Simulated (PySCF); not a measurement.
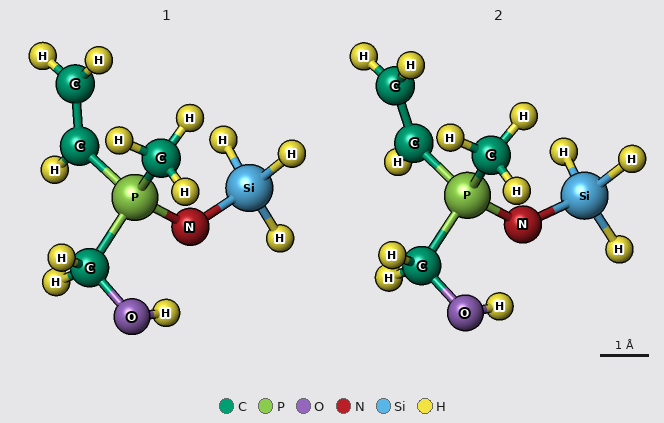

Two geometries of C$_{4}$H$_{12}$NOPSi, drawn at one scale. One is the start of a relaxation, the other its converged end. A ball-and-stick model, seen at a tilt.

These are results of PBE0-D3(BJ)/def2-SVP geometry optimisation, gas phase in PySCF 2.14.0, density-fitted response routines, not measurements. 

> Which of the two is the end point?

Structure 2 is the relaxed one. The start comes from GFN2-xTB. Its atoms were then displaced at random by about 0.01 Å. Over 8 geometry steps the energy falls by 0.289 eV. The atom that moves furthest after the best rigid fit is an H atom (0.56 Å). By element the largest moves are H 0.56 Å, C 0.32 Å, Si 0.18 Å, O 0.09 Å, N 0.06 Å, P 0.05 Å. Among the contacts that change: H–Si 1.430 → 1.495 Å, H–Si 1.459 → 1.506 Å, C–H 1.054 → 1.100 Å, N–P 1.600 → 1.572 Å. Among the angles between lasting bonds that change: P–N–Si 128.6° → 136.2°, N–Si–H 102.6° → 109.6°, H–Si–H 113.0° → 107.0°.

Time and hardware: the PBE0-D3(BJ)/def2-SVP geometry optimisation behind this (20 atoms in its input) took 1.8 min on one thread of Intel Xeon 6975P-C, with a peak memory of 0.87 GiB. The host was shared with other jobs.
